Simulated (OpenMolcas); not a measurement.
# triplet BNH4, step by step

Wanted: the energy (UHF/STO-3G), then a single-point energy (CASSCF(2,2)/STO-3G), then the energy (CASPT2(2,2)/STO-3G), then a single-point energy (SC-NEVPT2(2,2)/STO-3G), then a single-point energy (MRCI(2,2)/STO-3G) of triplet BNH4. 

The results are computed with OpenMolcas 26.06.

**1. The system as given**

BNH4: 6 atoms, total charge 0, spin state triplet. SMILES of the parent species: `BN`. Geometry: relaxed at PBE0-D4/def2-TZVP. That shape belongs to the parent species and isn't relaxed for this state.

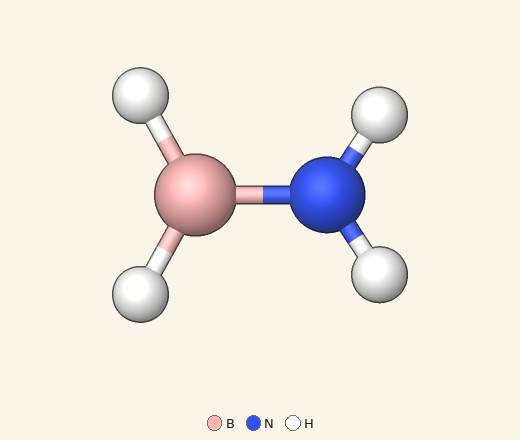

Viewed from a chosen angle; boron pink, nitrogen blue, hydrogen white.

**2. The energy at UHF/STO-3G (run 1)**

Contents of mol.xyz:

```xyz
6

B     -0.128200    -0.679600    -0.025600
N      0.146100     0.677400     0.010800
H      0.225800    -1.368000     0.887500
H     -0.712000    -1.128700    -0.969200
H     -0.121600     1.313700    -0.720800
H      0.632000     1.121400     0.771300
```

Contents of step1.input:

```
* BH4N Hartree-Fock
>>> EXPORT MOLCAS_PRINT=2

&GATEWAY
 BASLIB
 $CurrDir
 COORD
 mol.xyz
 BASIS
 STO-3G
 GROUP
 NoSym

&SEWARD

&SCF
 UHF
 SPIN
 3
 SCRAMBLE
 0.25
 PRORBITALS
 1 1
```

The basis set STO-3G is read from a file made from the Basis Set Exchange's data (not shown).

Launch:

```console
export MOLCAS_MEM=1860
pymolcas step1.input > step1.log
```

The program printed, shortened:

```text
--- Start Module: gateway ---
[...]
--- Stop Module: gateway /rc=_RC_ALL_IS_WELL_ ---
--- Start Module: seward ---
[...]
      Basis functions           14
--- Stop Module: seward /rc=_RC_ALL_IS_WELL_ ---
--- Start Module: scf ---
[...]
       Convergence after  16 Iterations
[...]
::    Total SCF energy                                -80.2169535024
[...]
      Total spin, S                                     1.0070669959
[...]
      Total electronic charge=   16.000000
      Total            charge=   -0.000000
[...]
      Dipole Moment (debye):
      Origin of the operator (angstrom)=    0.0227    0.0669   -0.0056
                   X=  1.2001E+00               Y=  5.9385E+00               Z=  1.5912E-01           Total=  6.0607E+00
      Quadrupole Moment (debye*angstrom):
[...]
--- Stop Module: scf /rc=_RC_ALL_IS_WELL_ ---
[...]
```

Run time: 1.9 s. Hardware: 1 thread of Intel Xeon Platinum 8488C (Sapphire Rapids), shared host; peak memory 0.37 GiB.

**3. A single-point energy at CASSCF(2,2)/STO-3G (run 2)**

mol.xyz is that of step 2.

Contents of step2.inp:

```
&GATEWAY
BasLib=$CurrDir
Coord=mol.xyz
Basis=STO-3G
Group=NoSym
&SEWARD
&RASSCF
FileOrb=$CurrDir/step1.UnaOrb
Spin=3
Nactel=2 0 0
Inactive=7
Ras2=2
OrbListing=Nothing
OrbAppear=Compact
```

The basis set STO-3G is read from a file made from the Basis Set Exchange's data (not shown).

Launch:

```console
export MOLCAS_MEM=1860
pymolcas step2.inp > step2.log
```

The program printed, shortened:

```text
--- Start Module: gateway ---
[...]
--- Stop Module: gateway /rc=_RC_ALL_IS_WELL_ ---
--- Start Module: seward ---
[...]
      Basis functions           14
--- Stop Module: seward /rc=_RC_ALL_IS_WELL_ ---
--- Start Module: rasscf ---
[...]
      Number of active orbitals                  2
[...]
      Spin quantum number                      1.0
[...]
      Active orbitals                            2
[...]
      Number of CSFs                             1
[...]
      Number of root(s) required                 1
[...]
      Convergence after  6 iterations
[...]
      printout of CI-coefficients larger than  0.05 for root  1
      energy=     -80.210361
      conf/sym  11     Coeff  Weight
             1  uu   1.00000 1.00000
      Natural orbitals and occupation numbers for root  1
      sym 1:   1.000000   1.000000
      ************************************************************************************************************************
      *                                                    Final results                                                     *
[...]
::    RASSCF root number  1 Total energy:    -80.21036108
[...]
      Total electronic charge=   16.000000
      Total            charge=   -0.000000
[...]
      Dipole Moment (debye):
      Origin of the operator (angstrom)=    0.0227    0.0669   -0.0056
                   X=  1.2033E+00               Y=  5.9544E+00               Z=  1.5954E-01           Total=  6.0769E+00
      Quadrupole Moment (debye*angstrom):
[...]
--- Stop Module: rasscf /rc=_RC_ALL_IS_WELL_ ---
[...]
```

Run time: 1.7 s. Hardware: 1 thread of Intel Xeon Platinum 8488C (Sapphire Rapids), shared host; peak memory 0.37 GiB.

**4. The energy at CASPT2(2,2)/STO-3G (run 3)**

mol.xyz is that of step 3.

Contents of step3.inp:

```
>>> EXPORT MOLCAS_PRINT=2
&GATEWAY
BasLib = $CurrDir
Coord = mol.xyz
Basis = STO-3G
Group = NoSym
&SEWARD
&RASSCF
FileOrb = $CurrDir/step2.RasOrb
Spin = 3
Nactel = 2 0 0
Inactive = 7
Ras2 = 2
OrbListing = Nothing
OrbAppear = Compact
&CASPT2
Imaginary = 0.1
Frozen = 2
```

The basis set STO-3G is read from a file made from the Basis Set Exchange's data (not shown).

Launch:

```console
export MOLCAS_MEM=1860
pymolcas step3.inp > step3.log
```

The program printed, shortened:

```text
--- Start Module: gateway ---
[...]
--- Stop Module: gateway /rc=_RC_ALL_IS_WELL_ ---
[...]
      Basis functions           14
[...]
--- Start Module: rasscf ---
[...]
      Number of active orbitals                  2
[...]
      Spin quantum number                      1.0
[...]
      Active orbitals                            2
[...]
      Number of CSFs                             1
[...]
      Number of root(s) required                 1
[...]
      Convergence after  4 iterations
[...]
      printout of CI-coefficients larger than  0.05 for root  1
      energy=     -80.210361
      conf/sym  11     Coeff  Weight
             1  uu   1.00000 1.00000
      Natural orbitals and occupation numbers for root  1
      sym 1:   1.000000   1.000000
      ************************************************************************************************************************
      *                                                    Final results                                                     *
[...]
::    RASSCF root number  1 Total energy:    -80.21036108
[...]
      Total electronic charge=   16.000000
      Total            charge=   -0.000000
[...]
      Dipole Moment (debye):
      Origin of the operator (angstrom)=    0.0227    0.0669   -0.0056
                   X=  1.2033E+00               Y=  5.9544E+00               Z=  1.5954E-01           Total=  6.0769E+00
      Quadrupole Moment (debye*angstrom):
[...]
--- Stop Module: rasscf /rc=_RC_ALL_IS_WELL_ ---
--- Start Module: caspt2 ---
[...]
 ###    WARNING: User changed nr of frozen orbitals.                         ###
 ###############################################################################
[...]
      E2 (Variational):          -0.0679637069
      Total energy:             -80.2783247882
[...]
      Reference weight:           0.97400
[...]
::    CASPT2 Root  1     Total energy:    -80.27832479
[...]
--- Stop Module: caspt2 /rc=_RC_ALL_IS_WELL_ ---
[...]
```

Run time: 1.8 s. Hardware: 1 thread of Intel Xeon Platinum 8488C (Sapphire Rapids), shared host; peak memory 0.37 GiB.

[end of part 1 of 2]
